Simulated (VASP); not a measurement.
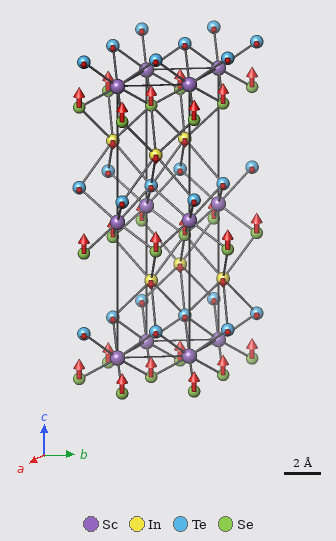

A relaxation of solid ScInTeSe (a generated structure, set up in P6_3mc). The starting structure is drawn; red arrows show the displacements (the part carried along by the change of the cell is left out), 50 times their true length.

Style: ball-and-stick. Shown: the cell of the calculation, slightly off an axis.

The run lets cell and atoms move.

Theory: VASP 6.6.1, Kohn-Sham DFT of a periodic cell, PBE, VASP PAW PBE potentials, recommended.

The input:
```
  ALGO = Normal
  EDIFF = 1E-6
  EDIFFG = -0.01
  ENCUT = 520
  GGA = PE
  IBRION = 2
  ISIF = 3
  ISMEAR = 0
  KPAR = 4
  LASPH = True
  LCHARG = False
  LREAL = False
  LWAVE = False
  NELM = 120
  NSW = 90
  PREC = Accurate
  SIGMA = 0.1
```

Command:
```bash
cat potpaw_PBE.64/Sc_sv/POTCAR potpaw_PBE.64/In_d/POTCAR potpaw_PBE.64/Te/POTCAR potpaw_PBE.64/Se/POTCAR > POTCAR
mpirun -np 4 vasp_std > vasp.out
```

Question: Which element moves most?

Answer: Selenium: up to 0.024 Å, against 0.011 Å for indium.

Question: Describe the change and its energy.

Answer: The largest moves relative to the cell, 0.024 Å, are those of Se atoms. By element the largest moves are Se 0.024 Å, In 0.011 Å, Te 0.008 Å, Sc 0.005 Å. Cell: a = b 4.074 → 4.068 Å (−0.1 %), c 15.782 → 15.877 Å (+0.6 %). Volume +0.3 %. Near-neighbour distances that change, for instance: In–Se 3.287 → 3.319 Å, Sc–Se 2.763 → 2.749 Å, In–Te 3.340 → 3.346 Å. The space group stays P6_3mc (No. 186). After 10 geometry steps the energy has fallen by 0.5 meV per atom. The largest force component goes from 0.096 to 0.0091 eV/Å. Pressure: −0.05 GPa at the start and −0.01 GPa at the end.

The PBE cell relaxation behind this (8 atoms in its input) took 11 min on 4 MPI ranks of Intel Xeon Platinum 8259CL (Skylake/Cascade Lake). The host was shared with other jobs.
